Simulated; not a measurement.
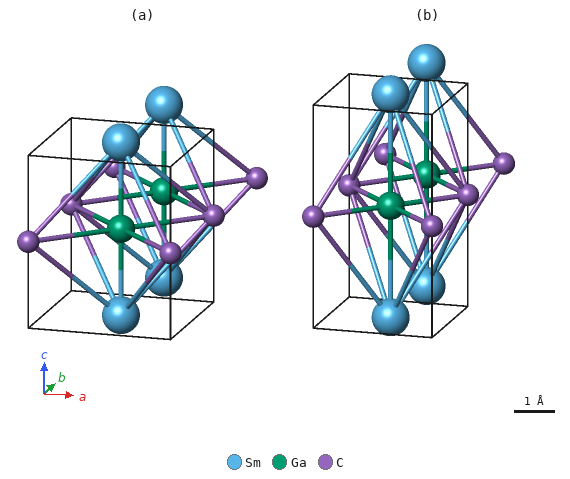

The structure of crystalline SmGaC (a generated structure, set up in P4/mmm) (coarse preliminary run) before (left) and after (right) a relaxation, at one scale.

Style: ball-and-stick. Shown: the cell of the calculation, repeated 1 × 2 × 1 with one cell outlined, slightly off an axis.

These are results of DFT PBE, scalar-relativistic, plane waves, PAW; 4f electrons in the core of a trivalent norm-conserving potential, not measurements. Set-up: plane-wave cutoff 690 eV; k-point mesh 6 × 6 × 4; occupations gaussian; smearing width 0.1 eV; no spin polarisation; cell and atoms relaxed; force threshold 0.04 eV/Å; at most 70 steps.

> What changed between the two?

After 8 accepted moves (10 points after the start) the energy has fallen by 3.862 eV per cell of the calculation. All forces vanish by symmetry, so only the cell relaxes. Pressure: 11.51 GPa at the start and 0.13 GPa at the end. At 2 points the geometry stayed and the basis and grid were re-selected for the new cell (energy shift of 26.8 meV per cell of the calculation at most each time). The atoms keep their places relative to the cell (all moves are under 0.005 Å). The drawn cell changes as follows: a = b 3.736 → 3.118 Å (−16.6 %), c 4.504 → 5.814 Å (+29.1 %); the volume changes by −10.1 %. Among the contacts that change: Ga–Sm 2.252 → 2.907 Å, Sm–Sm 3.736 → 3.118 Å, C–Ga 2.642 → 2.205 Å, C–Sm 3.472 → 3.648 Å. The space group stays P4/mmm (No. 123). Cost: 56 s on 1 thread of Arm Neoverse V2, on a shared host, peak memory 0.38 GiB.
